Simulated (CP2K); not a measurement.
# Trifluoromethylacetylene: C 1s absorption

Trifluoromethylacetylene (C₃HF₃) as a free molecule: its C 1s excitations, computed by linear-response time-dependent DFT in CP2K (PBE with 45 % exact exchange, aug-cc-pVDZ basis) at a relaxed geometry; the core level is corrected by the GW2X method. Each line is drawn as a Gaussian of 0.4 eV full width. Dashed lines mark the ionisation thresholds that lie within the plot.

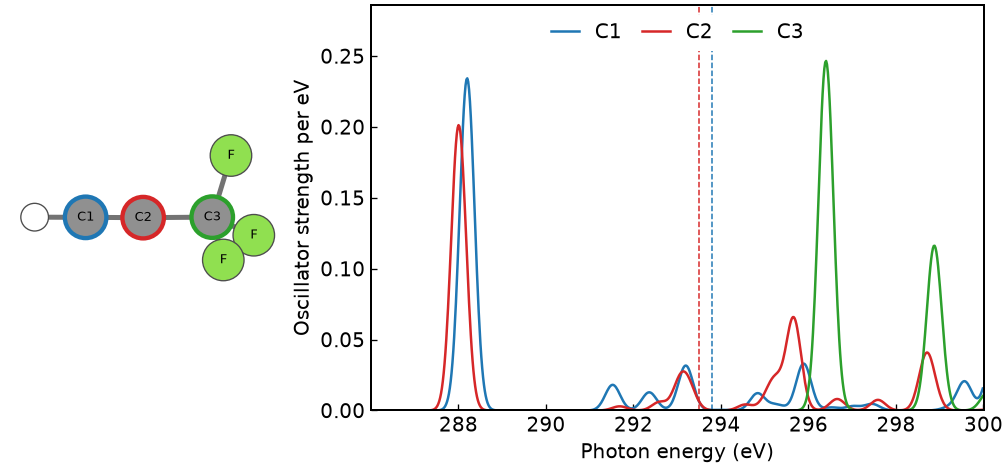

The first maxima lie at 288.0 eV for C2 (bonded to two C), 288.2 eV for C1 (bonded to C and H) and 296.4 eV for C3 (bonded to C and three F). The level of C3 is the deepest: its ionisation energy, 301.0 eV, exceeds that of C2 by 7.6 eV. Against measured spectra such C 1s lines come out up to 2.5 eV too high, by how much varies from molecule to molecule. Vibrations aren't included. Above the threshold the continuum is cut into single lines by the finite basis, so their positions mean little.

Measured cost: 26 s on 2 threads of Arm Neoverse V1, shared host (CP2K, core-level spectrum, PBEh(45%), all-electron, C3HF3, 7 atoms, basis aug-cc-pVDZ).
